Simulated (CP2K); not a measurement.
**GeH2ClF (SMILES [F][GeH2][Cl]): PBE0/TZV2P-MOLOPT-PBE0-GTH (core potential)**

What is the vertical singlet–triplet gap of GeH2ClF at PBE0/TZV2P-MOLOPT-PBE0-GTH (core potential)? 

The calculation is run with CP2K 2026.2.

### Step 1. The system as given

The species is GeH2ClF (5 atoms), meant as a singlet with charge 0. SMILES: `[F][GeH2][Cl]`. The coordinates come from a PBE0-D4/def2-TZVP relaxation.

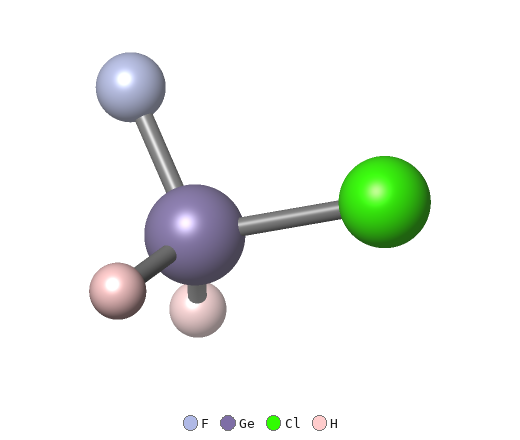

Viewed from a chosen angle; fluorine light blue, germanium purple, chlorine green, hydrogen pink.

### Step 2. The energy at PBE0/TZV2P-MOLOPT-PBE0-GTH (core potential)

Contents of qs.inp:

```
&FORCE_EVAL
 METHOD QUICKSTEP
 &DFT
  BASIS_SET_FILE_NAME BASIS_MOLOPT_UZH
  BASIS_SET_FILE_NAME BASIS_ADMM_UZH
  POTENTIAL_FILE_NAME POTENTIAL_UZH
  # Quickstep
  &QS
   METHOD GPW
   EPS_DEFAULT 1.0E-10
  &END QS
  # real-space grids
  &MGRID
   CUTOFF 400
   REL_CUTOFF 50
   NGRIDS 4
  &END MGRID
  # cluster boundary conditions
  &POISSON
   PERIODIC NONE
   POISSON_SOLVER MULTIPOLE
  &END POISSON
  &SCF
   SCF_GUESS ATOMIC
   EPS_SCF 1.0E-06
   MAX_SCF 80
   ADDED_MOS 10
   &DIAGONALIZATION
    ALGORITHM STANDARD
   &END DIAGONALIZATION
   &MIXING
    METHOD DIRECT_P_MIXING
    ALPHA 0.4
   &END MIXING
  &END SCF
  # functional
  &XC
   &XC_FUNCTIONAL
    &PBE
     SCALE_X 0.75
     SCALE_C 1.0
    &END PBE
   &END XC_FUNCTIONAL
   # exact exchange
   &HF
    FRACTION 0.25
    &SCREENING
     EPS_SCHWARZ 1.0E-09
    &END SCREENING
    &MEMORY
     MAX_MEMORY 1050
    &END MEMORY
   &END HF
  &END XC
  &AUXILIARY_DENSITY_MATRIX_METHOD
   ADMM_TYPE ADMMS
   EXCH_CORRECTION_FUNC PBEX
  &END AUXILIARY_DENSITY_MATRIX_METHOD
  # extra output
  &PRINT
   &MOMENTS
    PERIODIC F
    REFERENCE COM
    MAX_MOMENT 1
   &END MOMENTS
   &MO ON
    ENERGIES T
    OCCUPATION_NUMBERS T
    NDIGITS 6
    &EACH
     QS_SCF 0
    &END EACH
    ADD_LAST NUMERIC
   &END MO
   &HIRSHFELD OFF
   &END HIRSHFELD
  &END PRINT
 &END DFT
 # atoms, cell and kinds
 &SUBSYS
  &CELL
   ABC 9.9 9.6 9.5
   PERIODIC NONE
  &END CELL
  &COORD
   F     -0.242000    -0.508000     1.588600
   Ge     0.139900    -0.089200    -0.045500
   Cl    -1.390300     1.244900    -0.698900
   H      0.067600    -1.375500    -0.867400
   H      1.474700     0.654200    -0.018300
  &END COORD
  &TOPOLOGY
   &CENTER_COORDINATES
   &END CENTER_COORDINATES
  &END TOPOLOGY
  &KIND F
   BASIS_SET ORB TZV2P-MOLOPT-PBE0-GTH-q7
   BASIS_SET AUX_FIT admm-tzp-q7
   POTENTIAL GTH-PBE0-q7
  &END KIND
  &KIND Ge
   BASIS_SET ORB TZV2P-MOLOPT-PBE0-GTH-q4
   BASIS_SET AUX_FIT admm-tzp-q4
   POTENTIAL GTH-PBE0-q4
  &END KIND
  &KIND Cl
   BASIS_SET ORB TZV2P-MOLOPT-PBE0-GTH-q7
   BASIS_SET AUX_FIT admm-tzp-q7
   POTENTIAL GTH-PBE0-q7
  &END KIND
  &KIND H
   BASIS_SET ORB TZV2P-MOLOPT-PBE0-GTH-q1
   BASIS_SET AUX_FIT admm-tzp-q1
   POTENTIAL GTH-PBE0-q1
  &END KIND
 &END SUBSYS
&END FORCE_EVAL

&GLOBAL
 PROJECT qs
 RUN_TYPE ENERGY
 PRINT_LEVEL MEDIUM
&END GLOBAL
```

Run with:

```console
OMP_NUM_THREADS=1 cp2k.psmp qs.inp > qs.out
```

Standard output:

```text
CP2K| version string:                                       CP2K version 2026.2
[...]
 GLOBAL| Method name                                                        CP2K
[...]
 GLOBAL| Run type                                                         ENERGY
[...]
 DFT| Spin restricted Kohn-Sham (RKS) calculation                            RKS
 DFT| Multiplicity                                                             1
[...]
 DFT| Charge                                                                   0
[...]
 FUNCTIONAL| PBE:
 QS| Method:                                                                 GPW
[...]
 QS| Density cutoff [a.u.]:                                                200.0
[...]
 QS| Relative density cutoff [a.u.]:                                        25.0
[...]
                             - Atoms:                                          5
[...]
                             - Spherical basis functions:                    115
[...]
 Number of electrons:                                                         20
[...]
     1 P_Mix/Diag. 0.40E+00    2.8     1.77746578       -42.4871631585 -4.25E+01
[...]
    15 DIIS/Diag.  0.66E-06    1.9     0.00000041       -44.3404035923 -1.17E-11
  *** SCF run converged in    15 steps ***
[...]
  Overlap energy of the core charge distribution:               0.00000119603647
  Self energy of the core charge distribution:               -110.35175960944150
  Core Hamiltonian energy:                                     28.75964889444503
  Hartree energy:                                              46.67214375529090
  Exchange-correlation energy:                                 -7.25408810205020
  Hartree-Fock Exchange energy:                                -2.16634972659934
  Total energy:                                               -44.34040359231864
[...]
                     Mulliken Population Analysis
 #  Atom  Element  Kind  Atomic population                           Net charge
       1     F        1          7.505454                             -0.505454
       2     Ge       2          3.099164                              0.900836
       3     Cl       3          7.379673                             -0.379673
       4     H        4          1.007954                             -0.007954
       5     H        4          1.007755                             -0.007755
 # Total charge                             20.000000                 -0.000000
[...]
  Dipole moment [Debye]
    X=  0.1802412E+01 Y= -0.5925725E+00 Z= -0.1578806E+01  Total=      2.4682904
 ENERGY| Total FORCE_EVAL ( QS ) energy [hartree]            -44.340403592318637
[...]
```

Wall time 30 s (1 thread of Arm Neoverse V2, shared host); peak memory 0.85 GiB.

### Step 3. The triplet at the same level

Contents of mol.inp:

```
&GLOBAL
  PROJECT mol
  RUN_TYPE ENERGY
  PRINT_LEVEL MEDIUM
&END GLOBAL

&FORCE_EVAL
  METHOD QUICKSTEP
  &DFT
    BASIS_SET_FILE_NAME BASIS_MOLOPT_UZH
    BASIS_SET_FILE_NAME BASIS_ADMM_UZH
    POTENTIAL_FILE_NAME POTENTIAL_UZH
    CHARGE 0
    MULTIPLICITY 3
    UKS T
    &QS
      METHOD GPW
      EPS_DEFAULT 1.0E-10
    &END QS
    &MGRID
      CUTOFF 400
      REL_CUTOFF 50
      NGRIDS 4
    &END MGRID
    &POISSON
      PERIODIC NONE
      POISSON_SOLVER MULTIPOLE
    &END POISSON
    &SCF
      SCF_GUESS ATOMIC
      EPS_SCF 1.0E-06
      MAX_SCF 40
      &OT ON
        MINIMIZER DIIS
        PRECONDITIONER FULL_ALL
      &END OT
      &OUTER_SCF
        EPS_SCF 1.0E-06
        MAX_SCF 5
      &END OUTER_SCF
    &END SCF
    &XC
      &XC_FUNCTIONAL
        &PBE
          SCALE_X 0.75
          SCALE_C 1.0
        &END PBE
      &END XC_FUNCTIONAL
      &HF
        FRACTION 0.25
        &SCREENING
          EPS_SCHWARZ 1.0E-09
          SCREEN_ON_INITIAL_P F
        &END SCREENING
        &INTERACTION_POTENTIAL
          POTENTIAL_TYPE COULOMB
        &END INTERACTION_POTENTIAL
        &MEMORY
          MAX_MEMORY 1050
        &END MEMORY
      &END HF
    &END XC
    &AUXILIARY_DENSITY_MATRIX_METHOD
      ADMM_TYPE ADMMS
      EXCH_CORRECTION_FUNC PBEX
    &END AUXILIARY_DENSITY_MATRIX_METHOD
    &PRINT
      &MOMENTS
        PERIODIC F
        REFERENCE COM
        MAX_MOMENT 1
      &END MOMENTS
      &MO_CUBES
        NLUMO 3
        NHOMO -1
        WRITE_CUBE F
      &END MO_CUBES
      &HIRSHFELD OFF
      &END HIRSHFELD
    &END PRINT
  &END DFT
  &SUBSYS
    &CELL
      ABC [angstrom] 9.9 9.6 9.5
      PERIODIC NONE
    &END CELL
    &COORD
      UNIT bohr
      F     -0.4573137    -0.9599809     3.0020189
      Ge     0.2643727    -0.1685636    -0.0859825
      Cl    -2.6272862     2.3525201    -1.3207296
      H      0.1277455    -2.5993183    -1.6391484
      H      2.7867791     1.2362588    -0.0345820
    &END COORD
    &TOPOLOGY
      &CENTER_COORDINATES
      &END CENTER_COORDINATES
    &END TOPOLOGY
    &KIND F
      BASIS_SET ORB TZV2P-MOLOPT-PBE0-GTH-q7
      BASIS_SET AUX_FIT admm-tzp-q7
      POTENTIAL GTH-PBE0-q7
    &END KIND
    &KIND Ge
      BASIS_SET ORB TZV2P-MOLOPT-PBE0-GTH-q4
      BASIS_SET AUX_FIT admm-tzp-q4
      POTENTIAL GTH-PBE0-q4
    &END KIND
    &KIND Cl
      BASIS_SET ORB TZV2P-MOLOPT-PBE0-GTH-q7
      BASIS_SET AUX_FIT admm-tzp-q7
      POTENTIAL GTH-PBE0-q7
    &END KIND
    &KIND H
      BASIS_SET ORB TZV2P-MOLOPT-PBE0-GTH-q1
      BASIS_SET AUX_FIT admm-tzp-q1
      POTENTIAL GTH-PBE0-q1
    &END KIND
  &END SUBSYS
&END FORCE_EVAL
```

Run with:

```console
OMP_NUM_THREADS=1 cp2k.psmp -i mol.inp > mol.out 2>&1
```

Standard output:

```text
CP2K| version string:                                       CP2K version 2026.2
[...]
 GLOBAL| Method name                                                        CP2K
[...]
 GLOBAL| Run type                                                         ENERGY
[...]
 DFT| Spin unrestricted (spin-polarized) Kohn-Sham calculation               UKS
 DFT| Multiplicity                                                             3
[...]
 DFT| Charge                                                                   0
[...]
 FUNCTIONAL| PBE:
 QS| Method:                                                                 GPW
[...]
 QS| Density cutoff [a.u.]:                                                200.0
[...]
 QS| Relative density cutoff [a.u.]:                                        25.0
[...]
                             - Atoms:                                          5
[...]
                             - Spherical basis functions:                    115
[...]
 Number of electrons:                                                         11
[...]
     1 OT DIIS     0.15E+00    5.8     0.06936241       -42.6439805788 -4.26E+01
[...]
    13 OT DIIS     0.15E+00    4.8     0.00000096       -44.0946479353 -4.23E-09
  *** SCF run converged in    13 steps ***
[...]
  Overlap energy of the core charge distribution:               0.00000119603689
  Self energy of the core charge distribution:               -110.35175960944150
  Core Hamiltonian energy:                                     29.03187311326771
  Hartree energy:                                              46.60904109498417
  Exchange-correlation energy:                                 -7.23488709362316
  Hartree-Fock Exchange energy:                                -2.14891663653351
  Total energy:                                               -44.09464793530941
[...]
                     Mulliken Population Analysis
 #  Atom  Element  Kind  Atomic population (alpha,beta) Net charge  Spin moment
       1     F        1         3.759822     3.737197    -0.497019     0.022625
       2     Ge       2         2.151019     1.417002     0.431979     0.734017
       3     Cl       3         3.861470     3.112502     0.026028     0.748967
       4     H        4         0.613984     0.366697     0.019320     0.247287
       5     H        4         0.613705     0.366601     0.019693     0.247104
 # Total charge and spin       11.000000     9.000000    -0.000000     2.000000
[...]
  Dipole moment [Debye]
    X=  0.3638656E+00 Y=  0.5824219E+00 Z= -0.1983847E+01  Total=      2.0993480
[...]
 WARNING : did not converge in ot_eigensolver
 number of iterations          299  exceeded maximum
 current gradient / target gradient   7.9281522609127319E-004  /    1.0000000000000001E-005
[...]
 WARNING : did not converge in ot_eigensolver
 number of iterations          299  exceeded maximum
 current gradient / target gradient   6.2100892911095380E-004  /    1.0000000000000001E-005
[...]
 HOMO - LUMO gap [eV] :    2.597070
 ENERGY| Total FORCE_EVAL ( QS ) energy [hartree]            -44.094647935309411
[...]
```

Wall time 4.4 min (1 thread of Arm Neoverse V2, shared host); peak memory 1.1 GiB.

### Step 4. Outcome

Level: PBE0/TZV2P-MOLOPT-PBE0-GTH (core potential).

| quantity | value |
| --- | --- |
| singlet: total energy | -44.34040 Eh |
| singlet: dipole moment | 2.47 D |
| singlet: HOMO energy | -9.24 eV |
| singlet: LUMO energy | -0.38 eV |
| singlet: HOMO–LUMO gap | 8.86 eV |
| triplet: total energy | -44.09465 Eh |
| triplet: dipole moment | 2.10 D |
| triplet: HOMO energy (highest over α and β) | -2.75 eV |
| triplet: ⟨S²⟩ | 2.010 |
| vertical energy of the triplet above the singlet | 6.687 eV |

What this shows: At this shape the triplet lies 6.69 eV (645 kJ/mol) above the singlet.
